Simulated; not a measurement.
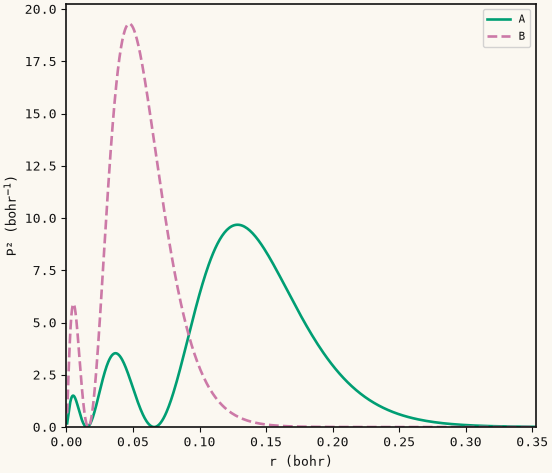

Np⁸⁰⁺ (Z = 93, 13 electrons) in the configuration [Ne] 3s2 3p1 (high spin). The calculation used the in-house radial solver at this level: scalar-relativistic Kohn-Sham, PBE, spin-polarised, spherical densities, finite nucleus.

The plot shows the radial probability densities P² of 3s up and 2s up.

Which curve belongs to which orbital?

A is 3s up; B is 2s up. 2s up: outer maximum at 0.0472 bohr, ⟨r⟩ = 0.0558 bohr, 1 node, eigenvalue −29.86 keV; 3s up: outer maximum at 0.129 bohr, ⟨r⟩ = 0.136 bohr, 2 nodes, eigenvalue −12.14 keV.

The run behind this took 0.12 s of wall time on one thread (processor not recorded).
